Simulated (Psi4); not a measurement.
# Run report: GeH4S2, single-point calculation

- system: GeH4S2
- method: B3LYP/def2-TZVPP, RKS, dispersion D4 (Psi4 1.11)

The geometry was optimised with PBE0/def2-TZVP.

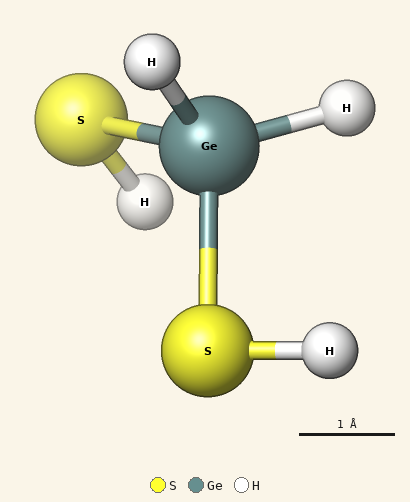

**Figure 1.** The input geometry (ball-and-stick view, seen at an oblique angle). Sticks mark near contacts.

Input file (input.inp)
```
memory 3300 mb

molecule {
  0 1
  S     -2.089698     0.060672    -0.388633
  Ge     0.035217     0.500663     0.050149
  S      1.060953    -1.418513     0.514842
  H     -1.806960    -0.773120    -1.403155
  H      0.755514     1.147272    -1.143463
  H     -0.006401     1.441653     1.262120
  H      2.225227    -1.030103    -0.031090
  symmetry c1
}

set {
  scf_type             df
  dft_radial_points    99
  dft_spherical_points 590
}

E = energy("b3lyp-d4/def2-TZVPP")
```

Machine: 2 threads of AMD EPYC (Zen 3), 176 GiB of memory available, shared host.

Command:
```bash
psi4 -n 2 input.inp input.out
```

What the program printed
```
Psi4 1.11 release

   => Loading Basis Set <=

    Name: DEF2-TZVPP
    Role: ORBITAL
    Keyword: BASIS

   => B3LYP-D4(BJ,EEQ)ATM: Empirical Dispersion <=

        a1 =       0.408680
        a2 =       4.538071
       alp =      16.000000
        s6 =       1.000000
        s8 =       2.029294
        s9 =       1.000000
        ga =       3.000000
        gc =       2.000000
        wf =       6.000000

         ---------------------------------------------------------
                                   SCF
                              RKS Reference
                        2 Threads,   3147 MiB Core
         ---------------------------------------------------------

  ==> Geometry <==

    Molecular point group: c1
    Full point group: C1

    Geometry (in Angstrom), charge = 0, multiplicity = 1:

       Center              X                  Y                   Z               Mass
    ------------   -----------------  -----------------  -----------------  -----------------
         S           -1.884539403495     0.100218680684    -0.433851510103    31.972071174400
         GE           0.240375596505     0.540209680684     0.004930489897    73.921177761000
         S            1.266111596505    -1.378966319316     0.469623489897    31.972071174400
         H           -1.601801403495    -0.733573319316    -1.448373510103     1.007825032230
         H            0.960672596505     1.186818680684    -1.188681510103     1.007825032230
         H            0.198757596505     1.481199680684     1.216901489897     1.007825032230
         H            2.430385596505    -0.990556319316    -0.076308510103     1.007825032230

  Running in c1 symmetry.

  Rotational constants: A =      0.24354  B =      0.07650  C =      0.06031 [cm^-1]
  Rotational constants: A =   7301.10240  B =   2293.36781  C =   1808.18427 [MHz]
  Nuclear repulsion =  345.400468906949357

  Charge       = 0
  Multiplicity = 1
  Electrons    = 68
  Nalpha       = 34
  Nbeta        = 34

  ==> Algorithm <==

  SCF Algorithm Type is DF.
  DIIS enabled.
  MOM disabled.
  Fractional occupation disabled.
  Guess Type is SAD.
  Energy threshold   = 1.00e-06
  Density threshold  = 1.00e-06
  Integral threshold = 1.00e-12

  ==> Primary Basis <==

  Basis Set: DEF2-TZVPP
    Blend: DEF2-TZVPP
    Number of shells: 68
    Number of basis functions: 188
    Number of Cartesian functions: 211
    Spherical Harmonics?: true
    Max angular momentum: 3

  ==> DFT Potential <==

   => LibXC <=

    Version 7.1.2

   => Composite Functional: B3LYP-D4BJEEQATM <=

    B3LYP-d4bjeeqatm Hyb-GGA Exchange-Correlation Functional

    Deriv               =              1
    GGA                 =           TRUE
    Meta                =          FALSE

    Exchange Hybrid     =           TRUE
    MP2 Hybrid          =          FALSE

   => Exchange Functionals <=

    0.0800   Slater exchange
    0.7200         Becke 88

   => Exact (HF) Exchange <=

    0.2000               HF

   => Correlation Functionals <=

    0.1900   Vosko, Wilk & Nusair (VWN5_RPA)
    0.8100   Lee, Yang & Parr

   => LibXC Density Thresholds  <==

    XC_HYB_GGA_XC_B3LYP:  1.00E-15

   => Molecular Quadrature <=

    Radial Scheme          =       TREUTLER
    Pruning Scheme         =           NONE
    Nuclear Scheme         =       TREUTLER

    Blocking Scheme        =         OCTREE
    BS radius alpha        =              1
    Pruning alpha          =              1
    Radial Points          =             99
    Spherical Points       =            590
    Total Points           =         385476
    Total Blocks           =           2778
    Max Points             =            256
    Max Functions          =            177
    Weights Tolerance      =       1.00E-15

   => Loading Basis Set <=

    Name: (DEF2-TZVPP AUX)
    Role: JKFIT
    Keyword: DF_BASIS_SCF

  ==> Integral Setup <==

  DFHelper Memory: AOs need 0.159 GiB; user supplied 0.918 GiB.
  SCF_SUBTYPE=INCORE selected. In-core MEM_DF algorithm will be used.
  Using in-core AOs.

  ==> MemDFJK: Density-Fitted J/K Matrices <==

    J tasked:                   Yes
    K tasked:                   Yes
    wK tasked:                   No
    Memory [MiB]:               939
    Algorithm:                 Core
    Schwarz Cutoff:           1E-12
    Mask sparsity (%):       5.9925
    Fitting Condition:        1E-10

   => Auxiliary Basis Set <=

  Basis Set: (DEF2-TZVPP AUX)
    Blend: DEF2-UNIVERSAL-JKFIT
    Number of shells: 160
    Number of basis functions: 594
    Number of Cartesian functions: 761
    Spherical Harmonics?: true
    Max angular momentum: 5

  Cached 100.0% of DFT collocation blocks in 1.387 [GiB].

  Minimum eigenvalue in the overlap matrix is 2.7352555843E-03.
  Reciprocal condition number of the overlap matrix is 5.4162699054E-04.
    Using symmetric orthogonalization.

  ==> Pre-Iterations <==

  SCF Guess: Superposition of Atomic Densities via on-the-fly atomic UHF (no occupation information).

   -------------------------
    Irrep   Nso     Nmo
   -------------------------
     A        188     188
   -------------------------
    Total     188     188
   -------------------------

  ==> Iterations <==

                           Total Energy        Delta E     RMS |[F,P]|

   @DF-RKS iter SAD: -2872.65999253632026   -2.87266e+03   0.00000e+00
   @DF-RKS iter   1: -2874.22612543410378   -1.56613e+00   1.69683e-02 ADIIS/DIIS
   @DF-RKS iter   2: -2863.73902972235146    1.04871e+01   4.97835e-02 ADIIS/DIIS
   @DF-RKS iter   3: -2875.75624258032576   -1.20172e+01   6.32281e-03 ADIIS/DIIS
   @DF-RKS iter   4: -2875.95591621358926   -1.99674e-01   4.63176e-04 ADIIS/DIIS
   @DF-RKS iter   5: -2875.95774486208120   -1.82865e-03   3.32689e-04 ADIIS/DIIS
   @DF-RKS iter   6: -2875.95972692071291   -1.98206e-03   4.91469e-05 DIIS
   @DF-RKS iter   7: -2875.95976301782821   -3.60971e-05   1.12490e-05 DIIS
   @DF-RKS iter   8: -2875.95976507233809   -2.05451e-06   2.27155e-06 DIIS
   @DF-RKS iter   9: -2875.95976517201416   -9.96761e-08   7.86645e-07 DIIS
  Energy and wave function converged.

  ==> Post-Iterations <==

   Electrons on quadrature grid:
      Ntotal   =   67.9999998133 ; deviation = -1.867e-07

    Orbital Energies [Eh]
    ---------------------

    Doubly Occupied:

       1A   -398.773619     2A    -88.860513     3A    -88.859289
       4A    -49.814537     5A    -44.335819     6A    -44.335296
       7A    -44.334655     8A     -7.938774     9A     -7.937487
      10A     -6.249963    11A     -5.901109    12A     -5.899893
      13A     -5.898592    14A     -5.897287    15A     -5.893652
      16A     -5.892304    17A     -4.422994    18A     -4.421478
      19A     -4.419605    20A     -1.246146    21A     -1.245692
      22A     -1.243738    23A     -1.242466    24A     -1.241691
      25A     -0.750565    26A     -0.724471    27A     -0.549351
      28A     -0.422817    29A     -0.420208    30A     -0.366748
      31A     -0.337609    32A     -0.333128    33A     -0.272892
      34A     -0.261777

    Virtual:

      35A     -0.025937    36A     -0.003113    37A      0.001757
      38A      0.016520    39A      0.035429    40A      0.057304
      41A      0.142608    42A      0.161861    43A      0.162308
      44A      0.171465    45A      0.181766    46A      0.211632
      47A      0.216482    48A      0.233926    49A      0.236981
      50A      0.264325    51A      0.272217    52A      0.278445
      53A      0.296183    54A      0.305857    55A      0.362768
      56A      0.380533    57A      0.395503    58A      0.401623
      59A      0.432499    60A      0.443004    61A      0.446210
      62A      0.473617    63A      0.487534    64A      0.508032
      65A      0.531865    66A      0.545679    67A      0.600404
      68A      0.619614    69A      0.652854    70A      0.718695
      71A      0.745039    72A      0.799412    73A      0.814271
      74A      0.823082    75A      0.855177    76A      0.870980
      77A      0.883528    78A      0.907414    79A      0.925157
      80A      0.945505    81A      0.972493    82A      1.006089
      83A      1.051934    84A      1.101157    85A      1.177676
      86A      1.198562    87A      1.209441    88A      1.216301
      89A      1.229620    90A      1.282032    91A      1.291154
      92A      1.299962    93A      1.320896    94A      1.439622
      95A      1.453934    96A      1.460586    97A      1.488158
      98A      1.527055    99A      1.531792   100A      1.542781
     101A      1.569808   102A      1.579661   103A      1.594870
     104A      1.609289   105A      1.654598   106A      1.697591
     107A      1.707975   108A      1.756251   109A      1.759757
     110A      1.791218   111A      1.805641   112A      1.820688
     113A      1.832462   114A      1.894007   115A      1.900763
     116A      1.903156   117A      1.939370   118A      2.011803
     119A      2.038048   120A      2.053774   121A      2.079609
     122A      2.256454   123A      2.308178   124A      2.385225
     125A      2.431762   126A      2.459934   127A      2.485997
     128A      2.564718   129A      2.585508   130A      2.676155
     131A      2.701878   132A      2.803935   133A      2.824146
     134A      2.878897   135A      3.219092   136A      3.229895
     137A      3.267098   138A      3.291087   139A      3.302941
     140A      3.306167   141A      3.319355   142A      3.350460
     143A      3.544161   144A      3.577159   145A      3.598101
     146A      3.610044   147A      3.622835   148A      3.665786
     149A      3.694568   150A      3.750793   151A      3.773085
     152A      3.805178   153A      3.904392   154A      3.945448
     155A      3.962392   156A      3.968711   157A      3.970614
     158A      3.991169   159A      4.016154   160A      4.044248
     161A      4.070336   162A      4.101729   163A      4.346659
     164A      4.452694   165A      4.559065   166A      4.579354
     167A      4.659056   168A      4.676044   169A      4.998357
     170A      6.213353   171A      6.743838   172A      6.747843
     173A      6.757714   174A      6.763920   175A      6.768494
     176A      6.783675   177A      6.831959   178A      6.847770
     179A      7.229390   180A      7.251927   181A      8.829991
     182A      8.832337   183A      9.083123   184A      9.118392
     185A      9.212519   186A      9.221328   187A     19.794325
     188A     19.853274

    Final Occupation by Irrep:
              A
    DOCC [    34 ]
    NA   [    34 ]
    NB   [    34 ]

  @DF-RKS Final Energy: -2875.95976517201416

   => Energetics <=

    Nuclear Repulsion Energy =            345.4004689069493566
    One-Electron Energy =               -4686.1929816109859530
    Two-Electron Energy =                1571.1027791323645033
    DFT Exchange-Correlation Energy =    -106.2596807200396540
    Empirical Dispersion Energy =          -0.0103508803031799
    VV10 Nonlocal Energy =                  0.0000000000000000
    Total Energy =                      -2875.9597651720146132

Computation Completed

Properties will be evaluated at   0.000000,   0.000000,   0.000000 [a0]

Properties computed using the SCF density matrix

 Multipole Moments:

 ------------------------------------------------------------------------------------
     Multipole            Electronic (a.u.)      Nuclear  (a.u.)        Total (a.u.)
 ------------------------------------------------------------------------------------

 L = 1.  Multiply by 2.5417464519 to convert [e a0] to [Debye]
 Dipole X            :          0.8666902           -0.4059348            0.4607555
 Dipole Y            :          4.5007874           -4.2128869            0.2879006
 Dipole Z            :          1.1021638           -1.4481627           -0.3459989
 Magnitude           :                                                    0.6441254

 ------------------------------------------------------------------------------------

	total time  =         14 seconds =       0.23 minutes

    Psi4 run time: 0:00:13.48
```

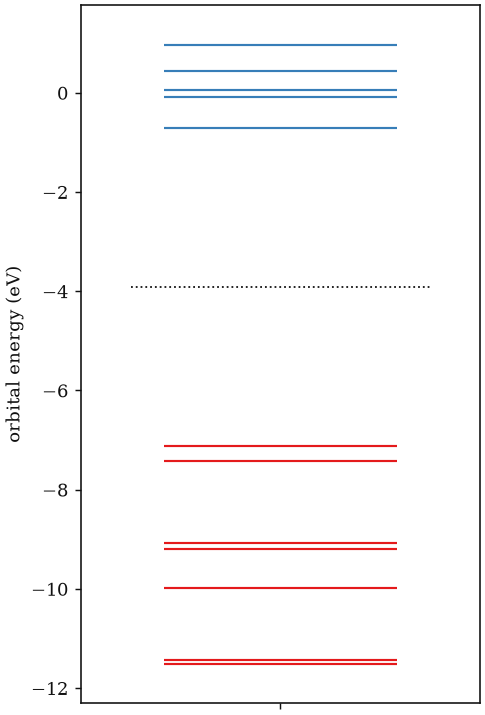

**Figure 2.** Orbital energies near the frontier; the dotted line parts filled from empty levels, and levels within 0.02 eV of each other stand side by side. Highest filled −7.12 eV, lowest empty −0.71 eV, 6.41 eV apart.

Results in brief

```csv
quantity,value
outcome,converged
total energy,−2875.959765 hartree
dispersion energy,−0.010351 hartree
basis functions,188
HOMO,−7.12 eV
LUMO,−0.71 eV
dipole moment,1.64 D
wall time,15 s (CPU time 42 s)
peak memory,1.9 GiB
```
